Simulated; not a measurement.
BNH5F: several calculations on one system

Part 1: Relaxation

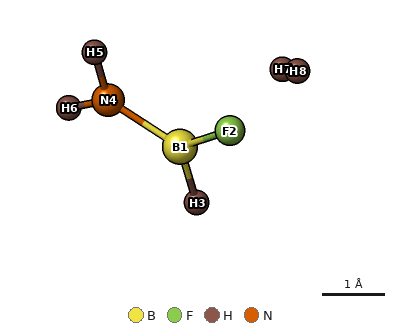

This is the input geometry for a relaxation of BNH5F. Style: ball-and-stick. Shown face on.

The run was meant to prepare an end point of a later path (reaction) calculation, from a guessed geometry; whether the relaxed structure still is that end point isn't judged here.

Level of theory: RKS r2SCAN-D4/def2-SVP.

The input:
```yaml
crystal:
  periodic: [false, false, false]
  atoms:
    - { symbol: B, position_ang: [-0.090712, -0.154105, -0.082249] }
    - { symbol: F, position_ang: [-0.088712, -0.547556, 1.19225] }
    - { symbol: H, position_ang: [0.942381, 0.19681, -0.597253] }
    - { symbol: "N", position_ang: [-1.28515, -0.204651, -0.79836] }
    - { symbol: H, position_ang: [-2.159857, -0.474118, -0.369041] }
    - { symbol: H, position_ang: [-1.361948, 0.107836, -1.754747] }
    - { symbol: H, position_ang: [-0.115368, 2.019589, 0.93182] }
    - { symbol: H, position_ang: [-0.088334, 1.562495, 1.48178] }
basis:
  gaussian: { orbitals: def2-SVP }
hamiltonian:
  xc: r2scan
  dispersion: d4
relax:
  f_tol: 0.03
  max_steps: 50
output:
  orbitals: {}
```

Command:
```bash
dft run input.yaml --threads 2 --pin off --max-ram 3072MiB --backend cpu --events-out ev --progress --plain --runs-dir out
```

Where does the relaxation end?

Answer. Over 20 accepted moves (24 points after the start) the energy falls by 17.7 kJ/mol. The largest force component goes from 1.3 to 0.0051 eV/Å. The line search rejected the trial steps at points 6, 8, 13, 20 of the run, counted from 0. The forces were under the threshold at step 7 (counted from 0), but the run went on from there. The atom that moves furthest after the best rigid fit is H7 (1.44 Å). Largest moves by element: H 1.44 Å, F 0.39 Å, B 0.36 Å, N 0.35 Å. Among the contacts that change: H7–H8 0.716 → 0.759 Å, B1–F2 1.334 → 1.344 Å.

Step by step:

```csv
step,"E − E(0), kJ/mol","largest force component, eV/Å",note
0,0.00,1.3323,
1,-12.50,0.1676,
2,-15.43,0.0674,
3,-15.85,0.2864,
4,-16.47,0.1256,
5,-16.63,0.0979,
6,-16.21,0.7149,rejected
7,-16.98,0.0241,
8,-16.68,0.5595,rejected
9,-17.08,0.0971,
10,-17.16,0.1226,
11,-17.26,0.1462,
12,-17.36,0.1321,
13,-17.30,0.1572,rejected
14,-17.43,0.0602,
15,-17.50,0.0782,
16,-17.53,0.1278,
17,-17.56,0.0542,
18,-17.58,0.0051,
19,-17.61,0.0141,
20,-17.38,0.2653,rejected
21,-17.62,0.0506,
22,-17.63,0.0499,
23,-17.64,0.0409,
24,-17.65,0.0051,
```

Final geometry:

```xyz
8

B    -0.1176   -0.3332   -0.3971
F    -0.0854   -0.2448    0.9432
H     0.9211   -0.3147   -1.0122
N    -1.3501   -0.4443   -1.0382
H    -2.2304   -0.4614   -0.5352
H    -1.4394   -0.5119   -2.0432
H     0.0226    2.7731    2.1475
H     0.0315    2.0436    1.9394
```

After the run, drawn alike:

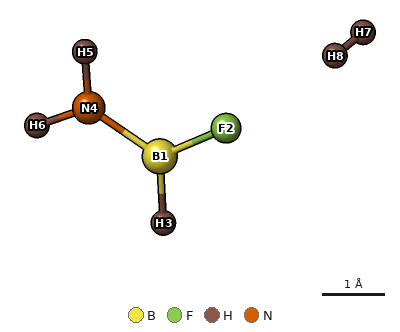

Part 2: Relaxation

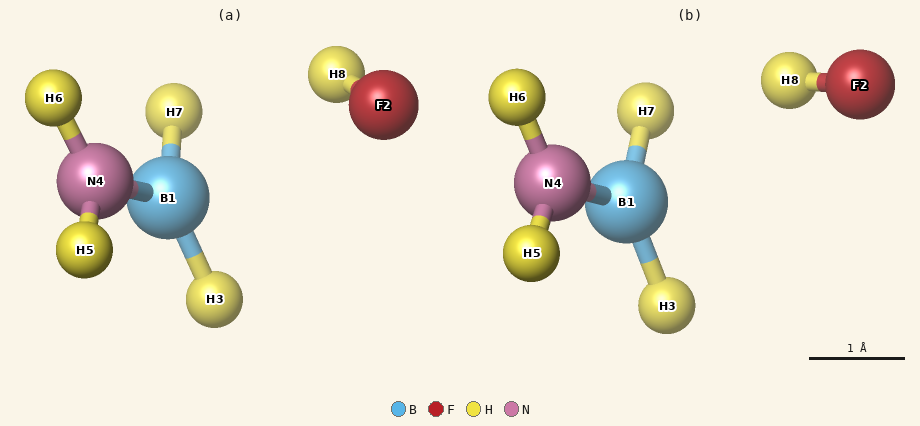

The structure of BNH$_{5}$F before (left) and after (right) a relaxation, at one scale.

Style: ball-and-stick. Shown at a tilt.

The run was meant to prepare an end point of a later path (reaction) calculation, from a guessed geometry; whether the relaxed structure still is that end point isn't judged here.

These are results of RKS r2SCAN-D4/def2-SVP, not measurements.

Input file:
```yaml
crystal:
  periodic: [false, false, false]
  atoms:
    - { symbol: B, position_ang: [-0.067454, 0.385954, -0.402668] }
    - { symbol: F, position_ang: [-0.173707, 0.181693, 2.114736] }
    - { symbol: H, position_ang: [0.831619, -0.412102, -0.455637] }
    - { symbol: "N", position_ang: [-1.332557, 0.048108, -0.867718] }
    - { symbol: H, position_ang: [-1.570697, -0.882802, -1.188637] }
    - { symbol: H, position_ang: [-2.124079, 0.680149, -0.853074] }
    - { symbol: H, position_ang: [0.130177, 1.520254, -0.059616] }
    - { symbol: H, position_ang: [0.058999, 0.985046, 1.716813] }
basis:
  gaussian: { orbitals: def2-SVP }
hamiltonian:
  xc: r2scan
  dispersion: d4
relax:
  f_tol: 0.03
  max_steps: 50
```

Run as
```bash
dft run input.yaml --threads 2 --pin off --max-ram 3072MiB --backend cpu --events-out ev --progress --plain --runs-dir out
```

**What changed between the two?**

Over 7 accepted moves (8 points after the start) the energy falls by 0.047 eV. Largest force component: 0.36 eV/Å at the start, 0.0062 eV/Å at the end. The line search rejected the trial step at point 3 of the run, counted from 0. F2 moves most after the best rigid fit: 0.30 Å. Largest moves by element: F 0.30 Å, H 0.15 Å, B 0.05 Å, N 0.03 Å. Among the contacts that change: B1–H7 1.201 → 1.219 Å, F2–H8 0.926 → 0.933 Å, B1–N4 1.390 → 1.385 Å. Cost: 11 s on 2 threads of Arm Neoverse V2 (shared host), peak memory 0.14 GiB.

Part 3: Path

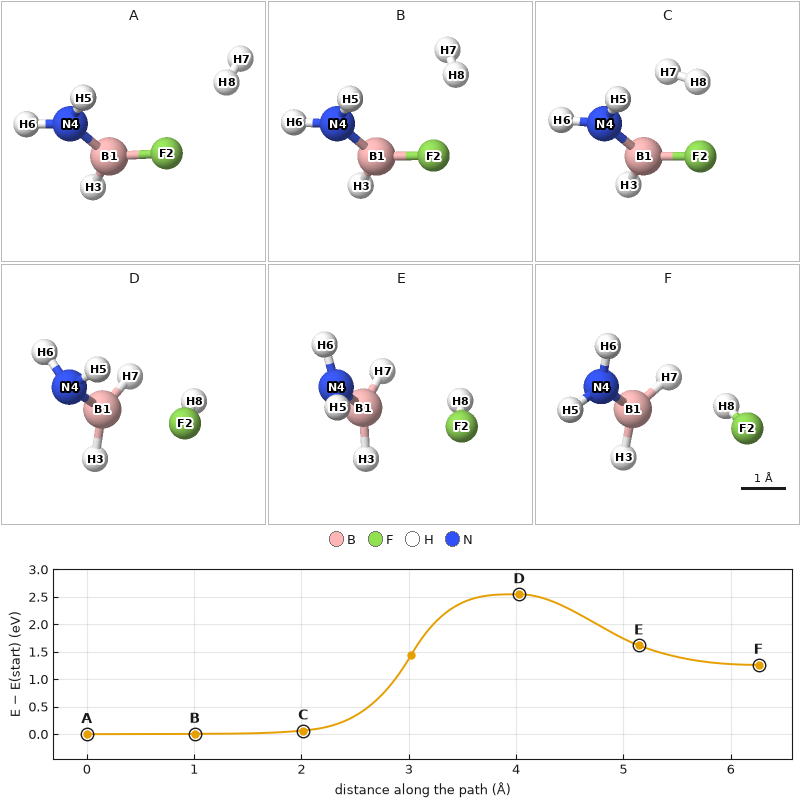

NEB run on BNH5F, made up at the start of BNH$_{3}$F and H$_{2}$. Images are numbered from 0 (start) to 6 (end). Frames A to F are images 0, 1, 2, 4, 5, 6. Style: ball-and-stick. Shown at a tilt.

The calculation used an electronic-structure code, RKS r2SCAN-D4/def2-SVP. Settings: 5 movable images; climbing image; force threshold 0.05 eV/Å; iteration limit 60; starting path through a guess of the saddle point.

Read off the barrier and say what moves.

Breaking: B1–F2 (1.34 → 2.11 at the top → 2.78 Å), H7–H8 (0.76 → 1.80 at the top → 1.64 Å). Forming: B1–H7 (4.02 → 1.24 at the top → 1.22 Å), F2–H8 (2.50 → 0.94 at the top → 0.93 Å). The energy climbs by 2.55 eV to image 4 and then falls by 1.29 eV, so the end point sits at +1.26 eV. The band is converged.

Limits of the set-up: the start holds two separate molecules, 2.5 Å apart at their closest, whose relative position is a soft coordinate.
